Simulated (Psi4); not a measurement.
**A workflow on CHNS (SMILES N=C=S)**

Wanted: a geometry optimisation (r2SCAN-3c/def2-mTZVPP), then vibrational wavenumbers, then the energy (MP2/cc-pVTZ) of CHNS. 

The calculation is run with Psi4 1.11.

### 1 The structure to begin with

CHNS: 4 atoms, total charge 0, spin state singlet. SMILES: `N=C=S`. All atoms were displaced at random from a relaxed shape. The run starts from this shape.

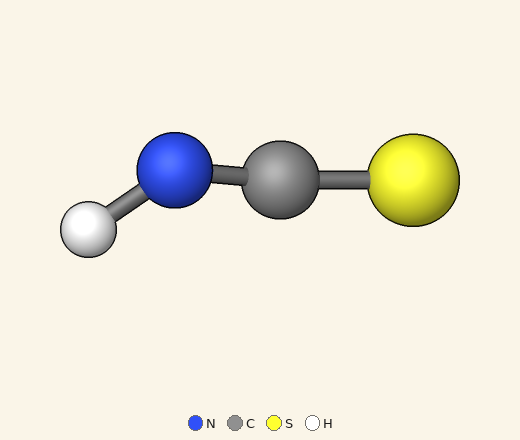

Viewed from a chosen angle; nitrogen blue, carbon grey, sulfur yellow, hydrogen white.

### 2 A geometry optimisation at r2SCAN-3c/def2-mTZVPP (density fitting) (run 1)

chns.xyz

```xyz
4
CHNS
N     -0.234166     0.653601    -0.413394
C      0.289152    -0.294096     0.127079
S      1.079607    -1.220879     0.879193
H     -1.276453     0.895249    -0.683960
```

chns.py

```python
import psi4

psi4.set_memory(1600000000)
psi4.set_num_threads(1)
psi4.set_output_file('run.log', False)

with open('chns.xyz') as f:
    atoms = ''.join(f.readlines()[2:])
geom = psi4.geometry('0 1\n' + atoms + '')

psi4.set_options({
    'reference': 'rks',
    'geom_maxiter': 60,
})

result = psi4.optimize("r2scan-3c")
print(f'r2scan-3c energy: {result:.10f} Eh')
geom.save_xyz_file('final.xyz', False)
```

Started as:

```sh
$ python chns.py
```

run.log:

```text
-----------------------------------------

    			 OPTKING 3.0: for geometry optimizations

    			        with contributions from

    			-----------------------------------------

		 -- Optimization Parameters --
	GEOM_MAXITER                   =              60
	ALG_GEOM_MAXITER               =              50
	PRINT                          =               1
	OPT_TYPE                       =             MIN
	STEP_TYPE                      =             RFO
	PROGRAM                        =            PSI4
	STEEPEST_DESCENT_TYPE          =         OVERLAP
	CONJUGATE_GRADIENT_TYPE        =        FLETCHER
	OPT_COORDINATES                =        INTERNAL
	RFO_FOLLOW_ROOT                =           False
	RFO_ROOT                       =               0
	ACCEPT_SYMMETRY_BREAKING       =           False
	DYNAMIC_LVL                    =               0
	DYNAMIC_LVL_MAX                =               0
	IRC_STEP_SIZE                  =             0.2
	IRC_DIRECTION                  =         FORWARD
	IRC_POINTS                     =              20
	IRC_MODE                       =          NORMAL
	IRC_CONVERGENCE                =            -0.7
	INTRAFRAG_STEP_LIMIT           =             0.5
	INTRAFRAG_STEP_LIMIT_MIN       =           0.001
	INTRAFRAG_STEP_LIMIT_MAX       =             1.0
	INTERFRAG_STEP_LIMIT           =             0.5
	INTERFRAG_STEP_LIMIT_MIN       =           0.001
	INTERFRAG_STEP_LIMIT_MAX       =             1.0
	ENSURE_BT_CONVERGENCE          =           False
	SIMPLE_STEP_SCALING            =           False
	CONSECUTIVE_BACKSTEPS          =               0
	RFO_NORMALIZATION_MAX          =             100
	RSRFO_ALPHA_MAX                =     100000000.0
	PRINT_TRAJECTORY_XYZ_FILE      =           False
	WRITE_TRAJECTORY               =           False
	FROZEN_DISTANCE                =
	FROZEN_BEND                    =
gradient() will perform analytic gradient computation.

   => Loading Basis Set <=

    Name: DEF2-MTZVPP
    Role: ORBITAL
    Keyword: BASIS

   => R2SCAN3C: Empirical Dispersion <=

        a1 =       0.420000
        a2 =       5.650000
       alp =      16.000000
        s6 =       1.000000
        s8 =       0.000000
        s9 =       2.000000
        ga =       2.000000
        gc =       1.000000
        wf =       6.000000

         ---------------------------------------------------------
                                   SCF
                              RKS Reference
                        1 Threads,   1525 MiB Core
         ---------------------------------------------------------

  ==> Geometry <==

    Molecular point group: c1
    Full point group: C1

    Geometry (in Angstrom), charge = 0, multiplicity = 1:

       Center              X                  Y                   Z               Mass
    ------------   -----------------  -----------------  -----------------  -----------------
         N           -0.800797531298     1.204751690485    -0.805989868013    14.003074004430
         C           -0.277479531298     0.257054690485    -0.265516868013    12.000000000000
         S            0.512975468702    -0.669728309515     0.486597131987    31.972071174400
         H           -1.843084531298     1.446399690485    -1.076555868013     1.007825032230

  Running in c1 symmetry.

  Rotational constants: A =     28.84912  B =      0.21763  C =      0.21631 [cm^-1]
  Rotational constants: A = 864874.75923  B =   6524.44897  C =   6484.84589 [MHz]
  Nuclear repulsion =   83.646649286752151

  Charge       = 0
  Multiplicity = 1
  Electrons    = 30
  Nalpha       = 15
  Nbeta        = 15

  ==> Algorithm <==

  SCF Algorithm Type is DF.
  DIIS enabled.
  MOM disabled.
  Fractional occupation disabled.
  Guess Type is SAD.
  Energy threshold   = 1.00e-08
  Density threshold  = 1.00e-08
  Integral threshold = 1.00e-12

  ==> Primary Basis <==

  Basis Set: DEF2-MTZVPP
    Blend: DEF2-MTZVPP
    Number of shells: 33
    Number of basis functions: 75
    Number of Cartesian functions: 80
    Spherical Harmonics?: true
    Max angular momentum: 2

  ==> DFT Potential <==

   => LibXC <=

    Version 7.1.2

   => Composite Functional: R2SCAN3C <=

    Deriv               =              1
    GGA                 =           TRUE
    Meta                =           TRUE

    Exchange Hybrid     =          FALSE
    MP2 Hybrid          =          FALSE

   => Exchange Functionals <=

    1.0000   XC_MGGA_X_R2SCAN

   => Correlation Functionals <=

    1.0000   XC_MGGA_C_R2SCAN

   => LibXC Density Thresholds  <==

    XC_MGGA_C_R2SCAN:  1.00E-15
    XC_MGGA_X_R2SCAN:  1.00E-11

   => Molecular Quadrature <=

    Radial Scheme          =       TREUTLER
    Pruning Scheme         =           NONE
    Nuclear Scheme         =       TREUTLER

    Blocking Scheme        =         OCTREE
    BS radius alpha        =              1
 [ 0.10742957 -0.13188105  0.08785106]
 [-0.10693761  0.13303552 -0.09727105]
 [-0.06308906  0.02113733 -0.01790700]]
[... 5 lines of this table left out ...]
	   0.000000   0.000000   0.000000   0.000000   0.000000   0.036693

	         Geometry (au)                                       Gradient (au)
  -1.5132880161   2.2766507442  -1.5231001104		   0.0632870144  -0.0232073479   0.0279604379
  -0.5243603196   0.4857629643  -0.5017541622		   0.1074295743  -0.1318810481   0.0878510639
   0.9693831449  -1.2656030834   0.9195353129		  -0.1069376128   0.1330355153  -0.0972710513
  -3.4829249902   2.7332992830  -2.0343957493		  -0.0630890626   0.0211373283  -0.0179070022

[... 87 lines left out ...]
	                                 ==> Convergence Check <==
[... 60 lines left out ...]
	Measures of convergence in internal coordinates in au.
[... 63 lines left out ...]
	   Step    Total Energy     Delta E     Max Force     RMS Force      Max Disp      RMS Disp
[... 60 lines left out ...]
	  Convergence Criteria     1.00e-06 *    3.00e-04 *             o    1.20e-03 *             o
[... 75 lines left out ...]
	Current energy:      -491.5985845150
[... 83 lines left out ...]
INFO     [psi4.optking.displace:415] 	Successfully converged to displaced geometry.
[... 57 lines left out ...]
INFO     [psi4.optking.stepAlgorithms:296] 	Convergence check returned False
[... 75 lines left out ...]
	Current energy:      -491.5986338568
[... 93 lines left out ...]
	                                 ==> Convergence Check <==
[... 35 lines left out ...]
	 Step         Total Energy             Delta E       MAX Force       RMS Force        MAX Disp        RMS Disp   ~
[... 102 lines left out ...]
   @DF-RKS iter   3:  -491.59840403948476   -2.01955e-04   1.81089e-05 DIIS
[... 5 lines left out ...]
  Energy and wave function converged.
[... 38 lines left out ...]
    DFT Exchange-Correlation Energy =     -38.2662592487881525
[... 19 lines left out ...]
 Dipole Z            :          0.7886156           -0.9599340           -0.1713184
[... 207 lines left out ...]
    Weights Tolerance      =       1.00E-15
[... 25 lines left out ...]
   @DF-RKS iter   4:  -491.59844643497587   -1.15731e-07   4.51029e-06 DIIS
[... 11 lines left out ...]
    Final Occupation by Irrep:
[... 13 lines left out ...]
    Empirical Dispersion Energy =           0.0018022329443070
[... 60 lines left out ...]
    Weights Tolerance      =       1.00E-15
[... 143 lines left out ...]
                           Total Energy        Delta E     RMS |[F,P]|
[... 6 lines left out ...]
   @DF-RKS iter   5:  -491.59858444156646   -4.43507e-07   4.69834e-06 DIIS
[... 11 lines left out ...]
    Final Occupation by Irrep:
[... 13 lines left out ...]
    Empirical Dispersion Energy =           0.0018009678237467
[... 60 lines left out ...]
    Weights Tolerance      =       1.00E-15
[... 143 lines left out ...]
                           Total Energy        Delta E     RMS |[F,P]|
[... 6 lines left out ...]
   @DF-RKS iter   5:  -491.59861775145612   -8.66783e-09   1.66665e-07 DIIS
[... 16 lines left out ...]
  @DF-RKS Final Energy:  -491.59861775155383
[... 8 lines left out ...]
    VV10 Nonlocal Energy =                  0.0000000000000000
[... 107 lines left out ...]
	                                 ==> Convergence Check <==
[... 97 lines left out ...]
   @DF-RKS iter   0:  -491.59914952550918   -4.91599e+02   1.85013e-04
[... 5 lines left out ...]
   @DF-RKS iter   6:  -491.59863348977848   -8.39196e-09   1.21955e-07 DIIS
[... 19 lines left out ...]
    Nuclear Repulsion Energy =             79.7905875813440275
[... 5 lines left out ...]
    Total Energy =                       -491.5986334898267387
[... 108 lines left out ...]
	Measures of convergence in internal coordinates in au.
[... 96 lines left out ...]
   @DF-RKS iter   1:  -491.59863048759360   -2.41751e-04   3.01664e-05 DIIS
[... 5 lines left out ...]
   @DF-RKS iter   7:  -491.59863385684184   -2.60343e-11   2.04166e-08 DIIS
[... 19 lines left out ...]
    One-Electron Energy =                -833.8924642881670479
[... 19 lines left out ...]
 Dipole X            :          0.9893043           -1.6766260           -0.6873217
[... 98 lines left out ...]
	   Step    Total Energy     Delta E     Max Force     RMS Force      Max Disp      RMS Disp
[... 103 lines left out ...]
   @DF-RKS iter   2:  -491.59863122373645    2.13424e-06   2.60088e-05 DIIS
[... 5 lines left out ...]
  Energy and wave function converged.
[... 17 lines left out ...]
    Virtual:

      16A     -0.069793    17A     -0.030697    18A      0.042920
      19A      0.091966    20A      0.141913    21A      0.202996
      22A      0.227873    23A      0.238689    24A      0.276791
[... 16 lines of this table left out ...]
      73A     18.935667    74A     21.887541    75A     31.800196

    Final Occupation by Irrep:
              A
    DOCC [    15 ]
    NA   [    15 ]
    NB   [    15 ]

  @DF-RKS Final Energy:  -491.59863358468436

   => Energetics <=

    Nuclear Repulsion Energy =             79.7871527496623543
    One-Electron Energy =                -833.8804137298992600
    Two-Electron Energy =                 300.7582219343653378
    DFT Exchange-Correlation Energy =     -38.2653975350926814
    Empirical Dispersion Energy =           0.0018029962798645
    VV10 Nonlocal Energy =                  0.0000000000000000
    Total Energy =                       -491.5986335846843645

Computation Completed

Properties will be evaluated at   0.000000,   0.000000,   0.000000 [a0]

Properties computed using the SCF density matrix

 Multipole Moments:

 ------------------------------------------------------------------------------------
     Multipole            Electronic (a.u.)      Nuclear  (a.u.)        Total (a.u.)
 ------------------------------------------------------------------------------------

 L = 1.  Multiply by 2.5417464519 to convert [e a0] to [Debye]
 Dipole X            :          0.9900219           -1.6765599           -0.6865380
 Dipole Y            :         -1.1167596            1.3036640            0.1869044
 Dipole Z            :          0.7898145           -0.9670144           -0.1771999
 Magnitude           :                                                    0.7332582

 ------------------------------------------------------------------------------------

	total time  =          7 seconds =       0.12 minutes

         ------------------------------------------------------------
                                   SCF GRAD
         ------------------------------------------------------------

  ==> Geometry <==

    Molecular point group: c1
    Full point group: C1

    Geometry (in Angstrom), charge = 0, multiplicity = 1:

       Center              X                  Y                   Z               Mass
    ------------   -----------------  -----------------  -----------------  -----------------
         N           -0.829764460281     1.256995322921    -0.864388079067    14.003074004430
         C           -0.303436513419     0.361036442964    -0.253605142869    12.000000000000
         S            0.534235680286    -0.730649904960     0.506817849147    31.972071174400
         H           -1.805997897664     1.415081858134    -1.048460156699     1.007825032230

  Nuclear repulsion =   79.787152749662354

   => Molecular Quadrature <=

    Radial Scheme          =       TREUTLER
    Pruning Scheme         =           NONE
    Nuclear Scheme         =       TREUTLER

    Blocking Scheme        =         OCTREE
    BS radius alpha        =              1
    Pruning alpha          =              1
    Radial Points          =             75
    Spherical Points       =            302
    Total Points           =          86065
    Total Blocks           =            697
    Max Points             =            256
    Max Functions          =             73
    Weights Tolerance      =       1.00E-15

  -Total Gradient:
     Atom            X                  Y                   Z
    ------   -----------------  -----------------  -----------------
       1        0.000183565363    -0.000577599801     0.000357783401
       2        0.000392617311    -0.000178223730     0.000198128978
       3        0.000154793217    -0.000353005489     0.000211290683
       4        0.000291569566    -0.000278230285     0.000195332797

	total time  =          3 seconds =       0.05 minutes

    			-----------------------------------------

    			 OPTKING 3.0: for geometry optimizations

    			        with contributions from

    			-----------------------------------------

	                            ===> Fragment 1 <==

	 Z (Atomic Numbers)          Masses                          Geom
	       7.000000            14.003074         -1.56802758  2.37537690 -1.63345674
	       6.000000            12.000000         -0.57341191  0.68226000 -0.47924426
	      16.000000            31.972071          1.00955912 -1.38072821  0.95774693
	       1.000000             1.007825         -3.41284141  2.67411716 -1.98130255

	 - Coordinate -           - BOHR/RAD -       - ANG/DEG -
	 R(1,2)           =         2.277743           1.205330
	 R(1,4)           =         1.900942           1.005935
	 R(2,3)           =         2.970970           1.572169
	 B(1,2,3)         =         3.031211         173.675623
	 B(2,1,4)         =         2.256628         129.295255
	 D(3,2,1,4)       =        -3.145248        -180.209454

	        --- Internal Coordinate Step in ANG or DEG, aJ/ANG or AJ/DEG ---
	-------------------------------------------------------------------------------
	           Coordinate      Previous         Force          Change          New
	           ----------      --------        ------          ------        ------
	               R(1,2)       1.20533        0.00121        0.00026       1.20559
	               R(1,4)       1.00594        0.00006        0.00012       1.00606
	               R(2,3)       1.57217        0.00053        0.00003       1.57220
	             B(1,2,3)     173.67562       -0.00001       -0.06760     173.60802
	             B(2,1,4)     129.29525       -0.00001       -0.18229     129.11297
	           D(3,2,1,4)    -180.20945        0.00000        0.15803    -180.05142
	-------------------------------------------------------------------------------

	                                 ==> Convergence Check <==

	Measures of convergence in internal coordinates in au.

	Criteria marked as inactive (o), active & met (*), and active & unmet ( ).

	----------------------------------------------------------------------------------------------
	   Step    Total Energy     Delta E     Max Force     RMS Force      Max Disp      RMS Disp
	----------------------------------------------------------------------------------------------
	  Convergence Criteria     1.00e-06 *    3.00e-04 *             o    1.20e-03 *             o
	----------------------------------------------------------------------------------------------
	    11    -491.59863358    2.72e-07 *    1.75e-04 *    1.12e-04 o    3.18e-03      1.80e-03 o  ~
	----------------------------------------------------------------------------------------------

Next Geometry in Ang
	Fragment 1 (Ang)

	    N  -0.8290995414   1.2578211127  -0.8647710285
	    C  -0.3038482569   0.3610043509  -0.2538037297
	    S   0.5339069539  -0.7305318419   0.5067990872
	    H  -1.8059223466   1.4141700974  -1.0478598585

    Final optimized geometry and variables:
    Molecular point group: c1
    Full point group: C1

    Geometry (in Angstrom), charge = 0, multiplicity = 1:

    N           -0.829764460281     1.256995322921    -0.864388079067
    C           -0.303436513419     0.361036442964    -0.253605142869
    S            0.534235680286    -0.730649904960     0.506817849147
    H           -1.805997897664     1.415081858134    -1.048460156699

[set-up sections that repeat, and orbital energies of the middle runs, are left out above]
```

Standard output:

```text
Optimizer: Optimization complete!
r2scan-3c energy: -491.5986335847 Eh
```

It took 2 min on 1 thread of Intel Xeon Platinum 8259CL at 2.50GHz (Skylake/Cascade Lake), shared host; peak memory 0.66 GiB.

The path in brief:

```csv
step,energy from the first frame kept (eV),largest force (eV/Å)
0,0.0000,10.1023
1,-0.7976,2.9450
2,-0.8520,0.8983
3,-0.8584,0.4195
4,-0.8597,0.3205
5,-0.8608,0.2870
6,-0.8645,0.1435
7,-0.8654,0.0803
8,-0.8659,0.0681
9,-0.8659,0.0483
10,-0.8659,0.0362
```

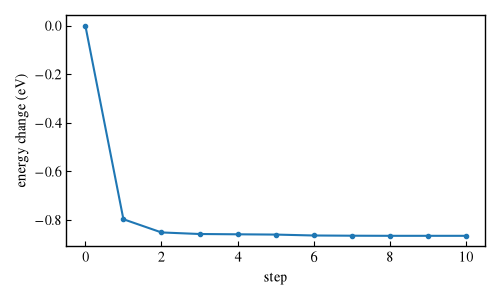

Energy along the run.

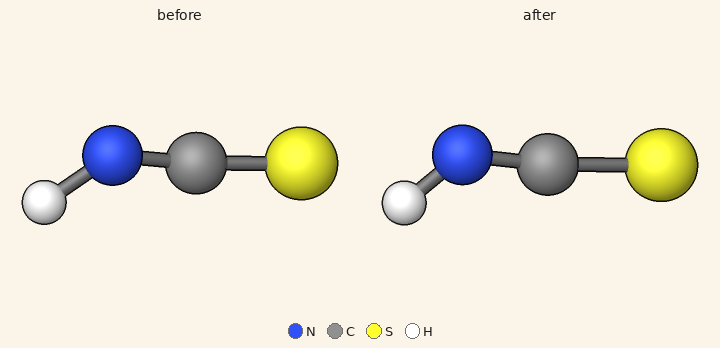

Before and after, at one scale.

After the run. Bond lengths: N1–C2 1.205 Å, C2–S3 1.572 Å, N1–H4 1.006 Å. Angles: N1–C2–S3 173.7°, C2–N1–H4 129.3°.

(Part 1 of 2 ends here.)
